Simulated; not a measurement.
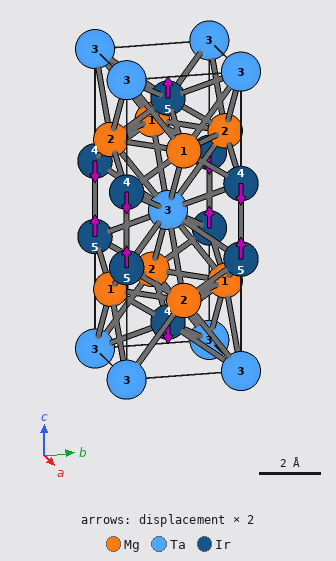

A relaxation of a crystal of Mg₂TaIr₂ (built on the ThCr2Si2 type) (coarse preliminary run). The starting structure is drawn; purple arrows show the displacements (the part carried along by the change of the cell is left out), 2 times their true length.

A ball-and-stick model of the conventional cell (2 times the calculation's cell), seen slightly off an axis. Lengths and directions refer to the drawn axes.

Case: ThCr2Si2 type (I4/mmm, No. 139).

Theory: DFT PBE, scalar-relativistic, plane waves, PAW. Set-up: plane-wave cutoff 420 eV; k-point mesh 6 × 6 × 6; occupations gaussian; smearing width 0.1 eV; no spin polarisation; cell and atoms relaxed; force threshold 0.04 eV/Å; at most 70 steps.

Which element moves most?

Answer. Iridium: up to 0.39 Å, against 0.00 Å for tantalum.

Describe the change and its energy.

Answer. The largest moves relative to the cell, 0.39 Å, are those of Ir4 and Ir5. Ir4 goes along −c. Ta and Mg stay in place. Cell: a = b 3.923 → 3.525 Å (−10.1 %), c 10.292 → 13.672 Å (+32.8 %). Volume +7.3 %. Some distances before and after: Mg1–Ta3 3.235 → 3.846 Å, Mg1–Ir4 2.340 → 2.729 Å, Mg1–Mg2 2.774 → 2.493 Å, Ta3–Ir4 3.062 → 2.827 Å. The space group stays I4/mmm (No. 139). Over 11 accepted moves (14 points after the start) the energy falls by 742 meV per atom. Largest force component: 5.1 eV/Å at the start, 0.0007 eV/Å at the end. The pressure goes from 20.12 to 0.22 GPa. The line search rejected the trial step at point 8 of the run, counted from 0. The SCF was repeated twice at an unchanged geometry on a basis and grid sized afresh for the cell, which shifted the energy by 43.0 meV per atom at most. The run took 85 s on 1 thread of Arm Neoverse V1, with other jobs on the host, peak memory 0.4 GiB.
